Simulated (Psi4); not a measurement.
**BBr2F (dibromofluoroborane): a chain of runs**

Aim: a structure relaxation (singlet BBr2F, B3LYP/3-21G), then the energy (doublet BBr2F+, UB3LYP/3-21G), then a structure relaxation (doublet BBr2F+, UB3LYP/3-21G), then a single-point energy (singlet BBr2F, B3LYP/3-21G) of BBr2F. 

Program for the calculation: Psi4 1.11.

### 1 The system as given

BBr2F has 4 atoms, charge 0, and is taken as a singlet. SMILES: `FB(Br)Br`. The coordinates come from a PBE0-D4/def2-TZVP relaxation. The run starts from this shape.

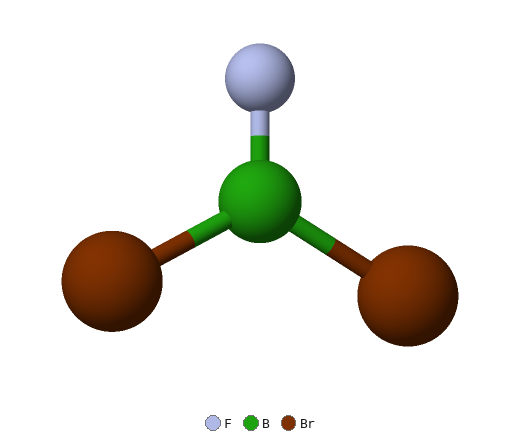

Viewed from a chosen angle; fluorine light blue, boron green, bromine brown.

### 2 A geometry optimisation at B3LYP/3-21G (density fitting with def2-universal-jkfit) (run 1)

Contents of bbr2f.inp:

```
memory 1.6 GB

molecule molecule1 {
  0 1
  F
  B 1 r2
  Br 2 r3 1 a3
  Br 2 r4 1 a4 3 d4

  r2 = 1.307499
  r3 = 1.900866
  a3 = 119.13251
  r4 = 1.900886
  a4 = 119.13227
  d4 = 179.97485
  symmetry c1
}

set basis 3-21G
set df_basis_scf def2-universal-jkfit

opt('b3lyp')
```

Run with:

```bash
$ psi4 -i bbr2f.inp -o bbr2f.out -n 1
```

bbr2f.out:

```text
[...]
  Running in c1 symmetry.
[...]
  Nuclear repulsion =  430.662989381578996
[...]
  Multiplicity = 1
[...]
  Nalpha       = 42
  Nbeta        = 42
[...]
    Number of basis functions: 64
[...]
   @DF-RKS iter   1: -5247.53458820847300   -2.44176e+00   1.08943e-02 DIIS/ADIIS
[...]
   @DF-RKS iter   6: -5247.73201945159963   -9.09495e-12   4.19592e-09 DIIS
[...]
  @DF-RKS Final Energy: -5247.73201945159963
   => Energetics <=
    Nuclear Repulsion Energy =            422.9261821032644093
    One-Electron Energy =               -8156.6340847648643830
    Two-Electron Energy =                2644.6944521420823548
    DFT Exchange-Correlation Energy =    -158.7185689320817232
    Empirical Dispersion Energy =           0.0000000000000000
    VV10 Nonlocal Energy =                  0.0000000000000000
    Total Energy =                      -5247.7320194515996263
[...]
  -Total Gradient:
     Atom            X                  Y                   Z
    ------   -----------------  -----------------  -----------------
       1       -0.000000656467     0.000000037096    -0.000057851046
       2        0.000001649546    -0.000000101981    -0.000014517534
       3       -0.000000486220     0.000007713756     0.000012704983
       4       -0.000000487895    -0.000007649405     0.000012718289
[...]
    Final optimized geometry and variables:
    Molecular point group: c1
    Full point group: C1
    Geometry (in Angstrom), charge = 0, multiplicity = 1:
    F
    B             1          r2
    BR            2          r3      1          a3
    BR            2          r4      1          a4      3          d4
    a3        =  118.9827214987
    a4        =  118.9827079383
    d4        = -179.9988292727
    r2        =    1.3451525397
    r3        =    1.9311895512
    r4        =    1.9311895929
[...]
```

On the terminal:

```text
Optimizer: Optimization complete!
```

It took 30 s on 1 thread of Intel Xeon Platinum 8259CL at 2.50GHz (Skylake/Cascade Lake), shared host; peak memory 0.4 GiB.

The path in brief:

| step | energy from the first frame kept (eV) | largest force (eV/Å) |
| --- | --- | --- |
| 0 | 0.0000 | 2.1408 |
| 1 | -0.0584 | 0.2405 |
| 2 | -0.0542 | 0.2936 |
| 3 | -0.0565 | 0.3877 |
| 4 | -0.0591 | 0.0227 |
| 5 | -0.0591 | 0.0030 |

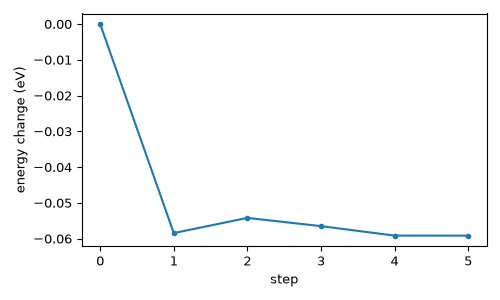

Energy along the run.

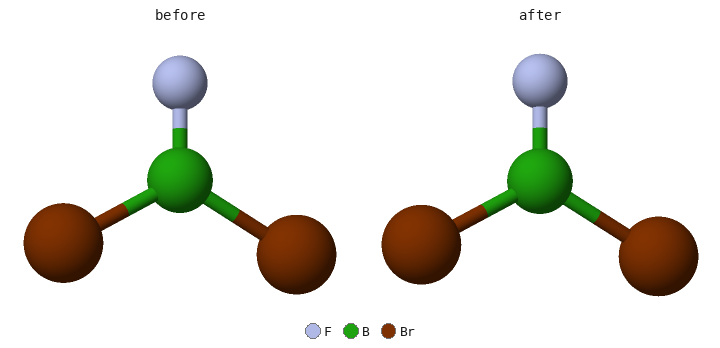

Before and after, at one scale.

After the run. Bond lengths: F1–B2 1.345 Å, B2–Br3 1.931 Å, B2–Br4 1.931 Å. Angles: F1–B2–Br3 119.0°, F1–B2–Br4 119.0°, Br3–B2–Br4 122.0°.

### 3 The doublet cation: a single-point energy at UB3LYP/3-21G (density fitting with def2-universal-jkfit) (run 2)

Contents of bbr2f.py:

```python
import psi4

psi4.set_memory('1600 MB')
psi4.set_num_threads(1)
psi4.set_output_file('run.log', False)

molecule = psi4.geometry("""
1 2
F
B 1 1.345154
Br 2 1.931189 1 118.98272
Br 2 1.931189 1 118.98269 3 -179.99884
units angstrom
symmetry c1
""")

options = {'reference': 'uks', 'df_basis_scf': 'def2-universal-jkfit'}
psi4.set_options(options)

energy_value, wavefunction = psi4.energy("b3lyp/3-21G", return_wfn=True)
print(f'total energy {energy_value:.8f} hartree = {energy_value * 27.211386:.5f} eV')
```

Run with:

```bash
$ python bbr2f.py
```

run.log:

```text
[...]
  Running in c1 symmetry.
[...]
  Nuclear repulsion =  422.926208697426830
[...]
  Multiplicity = 2
[...]
  Nalpha       = 42
  Nbeta        = 41
[...]
    Number of basis functions: 64
[...]
   @DF-UKS iter   1: -5247.21931120515274   -2.22162e+00   9.24132e-03 DIIS/ADIIS
[...]
   @DF-UKS iter   9: -5247.33983152580913   -6.97764e-09   1.19043e-07 DIIS
[...]
   @S^2 Observed:                7.525263942E-01
[...]
  @DF-UKS Final Energy: -5247.33983152580913
   => Energetics <=
    Nuclear Repulsion Energy =            422.9262086974268300
    One-Electron Energy =               -8134.1480814695705703
    Two-Electron Energy =                2622.2958410149194606
    DFT Exchange-Correlation Energy =    -158.4137997685845107
    Empirical Dispersion Energy =           0.0000000000000000
    VV10 Nonlocal Energy =                  0.0000000000000000
    Total Energy =                      -5247.3398315258091316
  UHF NO Occupations:
  HONO-2 :   40  A 1.9998748
  HONO-1 :   41  A 1.9989590
[...]
 Multipole Moments:
 ------------------------------------------------------------------------------------
     Multipole            Electronic (a.u.)      Nuclear  (a.u.)        Total (a.u.)
 ------------------------------------------------------------------------------------
 L = 1.  Multiply by 2.5417464519 to convert [e a0] to [Debye]
 Dipole X            :         -0.0000130            0.0000188            0.0000058
 Dipole Y            :         -0.0002151           -0.0000003           -0.0002154
 Dipole Z            :          2.5703927           -2.3096957            0.2606970
 Magnitude           :                                                    0.2606971
[...]
```

On the terminal:

```text
total energy -5247.33983153 hartree = -142787.38963 eV
```

It took 9 s on 1 thread of Intel Xeon Platinum 8259CL at 2.50GHz (Skylake/Cascade Lake), shared host; peak memory 0.34 GiB.

### 4 The doublet cation: a structure relaxation at UB3LYP/3-21G (density fitting with def2-universal-jkfit) (run 3)

Contents of input.in:

```
memory 1600 MB

molecule molecule1 {
  1 2
  F      2.56100787     0.90678697     0.70933894
  B      0.24243674     0.08598632     0.06736118
  Br    -0.91465579    -3.12746650     1.35309304
  Br    -1.82625022     2.15743985    -2.11160076
  units au
  symmetry c1
}

set basis 3-21G
set reference uks
set df_basis_scf def2-universal-jkfit

energy_value, wavefunction = opt('b3lyp', return_wfn=True)
```

Run with:

```bash
$ psi4 input.in input.out -n 1
```

input.out:

```text
[...]
  Running in c1 symmetry.
[...]
  Nuclear repulsion =  422.926219378539088
[...]
  Multiplicity = 2
[...]
  Nalpha       = 42
  Nbeta        = 41
[...]
    Number of basis functions: 64
[...]
   @DF-UKS iter   1: -5247.21931020939428   -2.22162e+00   9.24132e-03 ADIIS/DIIS
[...]
   @DF-UKS iter  10: -5247.34472232141889   -9.09495e-13   1.66007e-09 DIIS
[...]
   @S^2 Observed:                7.521481359E-01
[...]
  @DF-UKS Final Energy: -5247.34472232141889
   => Energetics <=
    Nuclear Repulsion Energy =            431.4764875296204991
    One-Electron Energy =               -8151.0980506761516153
    Two-Electron Energy =                2630.6889489355999103
    DFT Exchange-Correlation Energy =    -158.4121081104873952
    Empirical Dispersion Energy =           0.0000000000000000
    VV10 Nonlocal Energy =                  0.0000000000000000
    Total Energy =                      -5247.3447223214188853
  UHF NO Occupations:
  HONO-2 :   40  A 1.9998778
  HONO-1 :   41  A 1.9991519
[...]
  -Total Gradient:
     Atom            X                  Y                   Z
    ------   -----------------  -----------------  -----------------
       1       -0.000011423790    -0.000003937696    -0.000002843190
       2       -0.000011927721    -0.000004424616    -0.000004049255
       3       -0.000016091323    -0.000011074752    -0.000001130679
       4       -0.000017794860    -0.000000830499    -0.000007831903
[...]
```

On the terminal:

```text
Optimizer: Optimization complete!
```

Run time: 77 s. Hardware: 1 thread of Intel Xeon Platinum 8259CL at 2.50GHz (Skylake/Cascade Lake), shared host; peak memory 0.41 GiB.

The path in brief:

```
step  energy from the first frame kept (eV)  largest force (eV/Å)
   0                                 0.0000                1.7777
   1                                -0.0747                0.9845
   2                                -0.1311                0.2617
   3                                -0.1325                0.0850
   4                                -0.0673                0.9156
   5                                -0.1213                0.3903
   6                                -0.1331                0.0262
   7                                -0.1331                0.0010
```

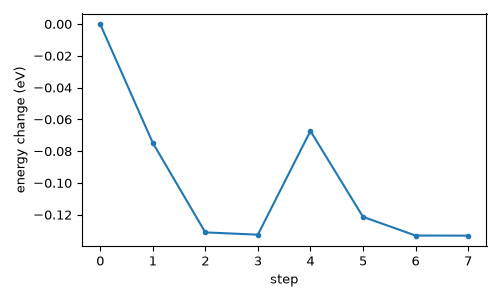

Energy along the run.

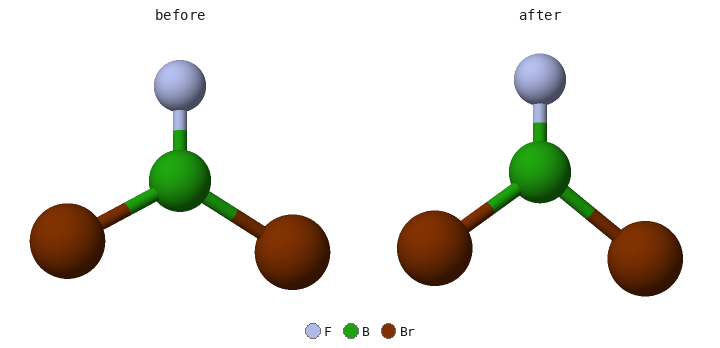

Before and after, at one scale.

After the run. Bond lengths: F1–B2 1.314 Å, B2–Br3 1.958 Å, B2–Br4 1.958 Å. Angles: F1–B2–Br3 126.2°, F1–B2–Br4 126.2°, Br3–B2–Br4 107.7°.

### 5 The energy at B3LYP/3-21G (density fitting with def2-universal-jkfit) (run 4)

Contents of job.dat:

```
memory 1600 mb

molecule system {
  F      2.83071147     1.00265656     0.78461240
  B      0.56624887     0.20075694     0.15722710
  Br    -0.99903395    -2.97698005     1.22629430
  Br    -1.85197129     1.96786441    -2.01546094
  units bohr
}

set {
  basis        3-21G
  reference    rks
  df_basis_scf def2-universal-jkfit
}

e, wfn = energy("b3lyp", return_wfn=True)
print_variables()
```

Run with:

```bash
$ psi4 -i job.dat -o job.out -n 1
```

job.out:

```text
[...]
  Running in c1 symmetry.
[...]
  Nuclear repulsion =  431.476486426429801
[...]
  Multiplicity = 1
[...]
  Nalpha       = 42
  Nbeta        = 42
[...]
    Number of basis functions: 64
[...]
   @DF-RKS iter   1: -5247.51278544693469   -2.52606e+00   1.10579e-02 DIIS/ADIIS
[...]
   @DF-RKS iter   8: -5247.72304436607374   -1.10604e-08   1.13352e-07 DIIS
[...]
  @DF-RKS Final Energy: -5247.72304436607374
   => Energetics <=
    Nuclear Repulsion Energy =            431.4764864264298012
    One-Electron Energy =               -8173.8591641155326215
    Two-Electron Energy =                2653.3784656649609133
    DFT Exchange-Correlation Energy =    -158.7188323419314884
    Empirical Dispersion Energy =           0.0000000000000000
    VV10 Nonlocal Energy =                  0.0000000000000000
    Total Energy =                      -5247.7230443660728270
[...]
 Multipole Moments:
 ------------------------------------------------------------------------------------
     Multipole            Electronic (a.u.)      Nuclear  (a.u.)        Total (a.u.)
 ------------------------------------------------------------------------------------
 L = 1.  Multiply by 2.5417464519 to convert [e a0] to [Debye]
 Dipole X            :         -2.1840829            2.2996049            0.1155219
 Dipole Y            :         -0.7734312            0.8143377            0.0409065
 Dipole Z            :         -0.6051089            0.6371110            0.0320021
 Magnitude           :                                                    0.1266602
[...]
```

Wall time 5.4 s (1 thread of Intel Xeon Platinum 8259CL at 2.50GHz (Skylake/Cascade Lake), shared host); peak memory 0.34 GiB.

### 6 Outcome

| quantity | value |
| --- | --- |
| run 1, B3LYP/3-21G: total energy at the end | -5247.73202 Eh |
| run 1, B3LYP/3-21G: dipole moment | 0.20 D |
| run 1, B3LYP/3-21G: HOMO energy | -8.04 eV |
| run 1, B3LYP/3-21G: LUMO energy | -1.36 eV |
| run 1, B3LYP/3-21G: HOMO–LUMO gap | 6.68 eV |
| doublet cation, run 2: total energy | -5247.33983 Eh |
| doublet cation, run 2: HOMO energy (highest over α and β) | -14.99 eV |
| doublet cation, run 2: LUMO energy (lowest over α and β) | -13.29 eV |
| doublet cation, run 2: ⟨S²⟩ | 0.753 |
| doublet cation, run 3: total energy at the end | -5247.34472 Eh |
| doublet cation, run 3: HOMO energy (highest over α and β) | -14.90 eV |
| doublet cation, run 3: LUMO energy (lowest over α and β) | -12.96 eV |
| doublet cation, run 3: ⟨S²⟩ | 0.752 |
| run 4, B3LYP/3-21G: total energy | -5247.72304 Eh |
| run 4, B3LYP/3-21G: dipole moment | 0.32 D |
| run 4, B3LYP/3-21G: HOMO energy | -7.62 eV |
| run 4, B3LYP/3-21G: LUMO energy | -1.42 eV |
| run 4, B3LYP/3-21G: HOMO–LUMO gap | 6.21 eV |
| adiabatic ionisation energy (to the doublet cation, no zero-point term) | 10.539 eV |

In words: The adiabatic ionisation energy (to the doublet cation, no zero-point term) is 10.54 eV (243 kcal/mol). The optimisation (run 1, B3LYP/3-21G) took 6 steps and changed the energy by -0.059 eV. The optimisation (doublet cation, run 3) took 8 steps and changed the energy by -0.133 eV.
